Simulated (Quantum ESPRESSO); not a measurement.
# Dipole at the next field: Cl-GeGe-Cl chair, 1 layer

How the rows were computed: Quantum ESPRESSO 7.5, RPBE, GBRV ultrasoft, PBE files; sawtooth field along the normal with dipole correction, ions clamped, threshold 1e-9 Ry; cell area 15.422 Å².

| field (V/Å) | dipole (e Å a cell) |
| --- | --- |
| 0 | 0.00000 |
| 0.1 | 0.04832 |
| 0.2 | 0.09658 |

To predict: What is the dipole at 0.4 V/Å, and what electrostatic thickness 4πα/A follows from the rows?

**Worked estimate.** The slope is (0.09658 − (0.00000))/0.2 = 0.4829 e Å²/V, so 4πα/A = 180.95 × 0.4829/15.422 = 5.67 Å. Linear response gives p = 0.00000 + 0.4829 × (0.4) = 0.19316 e Å; a parabola through the three rows gives 0.19292.

**The withheld run.** p = 0.19329 e Å. The line misses by 0.1 % of the induced dipole and the parabola by 0.2 %. The response is linear over this range.

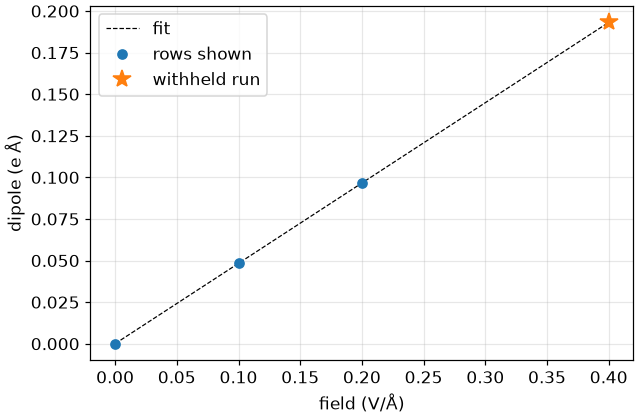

The rows shown, the fit and the withheld run.

Caveats: Electrons alone respond; local and semilocal functionals tend to overscreen.

Wall times in the study that this comes from, which may hold more runs than are used here (Quantum ESPRESSO's pw.x, SCF, RPBE, GeCl, 4 atoms, k-mesh 12×12×1, cutoff 40 Ry): 4 runs, 88 s to 2.3 min each, on 4 MPI ranks of Arm Neoverse V1, shared host.
